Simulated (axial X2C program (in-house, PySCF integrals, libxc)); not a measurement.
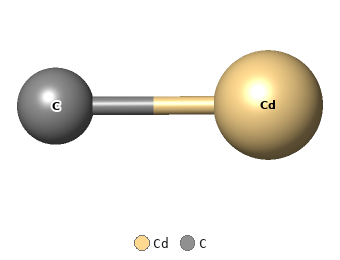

The molecule at the reference distance of 2.309 Å.

Run report: CdC⁻, relativistic diatomic calculation

System: CdC⁻, single determinant with Ω = 1/2 (not the lowest found). The distance is the PBE0 minimum at charge −1.
Method: expectation values, HF and Kohn-Sham, two-component X2C with atomic mean-field Coulomb and Gaunt terms, Cd dyall-acv3z, C dyall-av3z (cores contracted) (axial X2C program (in-house, PySCF integrals, libxc)).

## Output
```
two-component X2C + atomic mean field  PBE0
basis functions 217  fitting functions 999  grid points 5079
iter        total energy     max residual
   1      -5629.255540411     1.55e-05
   2      -5629.255540415     2.36e-05
   3      -5629.255540422     5.30e-06
   4      -5629.255540423     2.67e-06
converged
one-electron -7894.05329804  Coulomb 2362.78352330  exact exchange -39.60641693  xc functional -121.33648212  nuclear repulsion 66.00391371  atomic mean-field constant -3.04678034
```

## Expectation values by level of theory

```csv
quantity,PBE0,HF,r2SCAN,BHandHLYP,TPSSh
effective field for an electron dipole moment (GV/cm),2.56,0.896,2.23,1.96,2.73
field gradient at the first nucleus (a.u.),−2.23,−2.61,−2.20,−2.36,−2.16
field gradient at the second nucleus (a.u.),0.0144,0.129,0.0287,0.0621,−0.00316
"A∥/gI, first nucleus (MHz)",345,1420,259,656,250
"A∥/gI, second nucleus (MHz)",−139,−91.2,−120,−118,−121
```

Each column comes from one determinant with 3 or more unpaired spinors, which can mix states, in a basis with contracted cores. The levels disagree widely: the effective field runs from 0.896 to 2.73 GV/cm and A∥/gI at the first nucleus runs from 250 to 1420 MHz. They may not all have settled in the same state, and these values aren't reliable properties of the molecule.

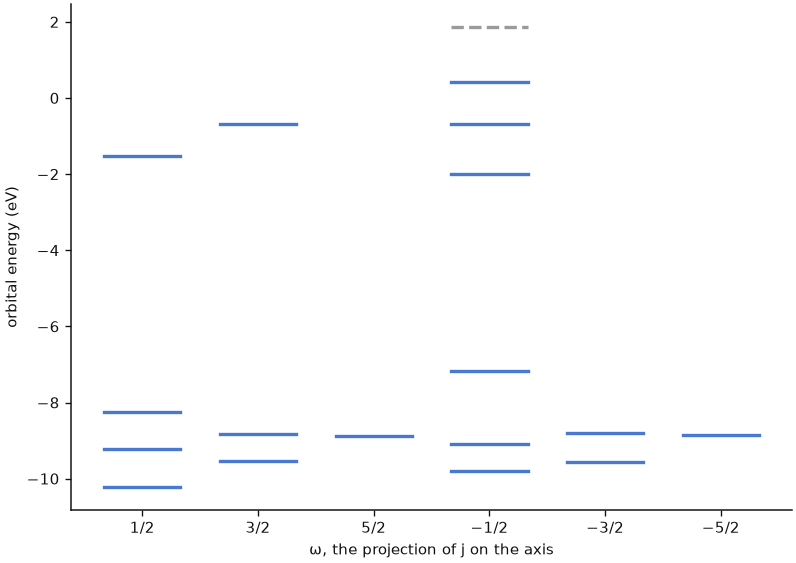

Orbital energies (PBE0) near the frontier at 2.31 Å, filled (solid) and empty (dashed). The highest filled spinor (−1/2; 40 % C p, 29 % Cd p) lies at 0.41 eV, the lowest empty one (−1/2; 93 % Cd p, 5 % Cd s) at 1.86 eV. A filled level above zero is held only by the finite basis .

## Input
```
{"zs": [48, 6], "q": -1, "bas": ["dyall-acv3z", "dyall-av3z"], "r0": 2.11, "levels": ["PBE0", "HF", "r2SCAN", "BHandHLYP", "TPSSh"], "nst": 3}
```

The line is the task of a batch: nuclear charges, charge, bases, the levels to run, a first guess of the distance and further settings. This report covers the levels named above. The log is that of the reference distance, started from orbitals converged before.

The run was one of a batch that the task file lists, launched with:
```bash
python <driver script> task.json out
```

## Key numbers

- outcome: converged; the levels of theory disagree widely; a filled level lies above zero
- hardware: 1 thread of Arm Neoverse N1, 98 GiB of memory available, shared host
- wall time: 8.4 s
- peak memory: 0.38 GiB

## Remarks

The highest filled level (PBE0, up to 0.41 eV) lies above zero. That is common for anions, where the functional's self-interaction leaves the outer electrons unbound; only the finite basis holds them, so such levels depend on it.
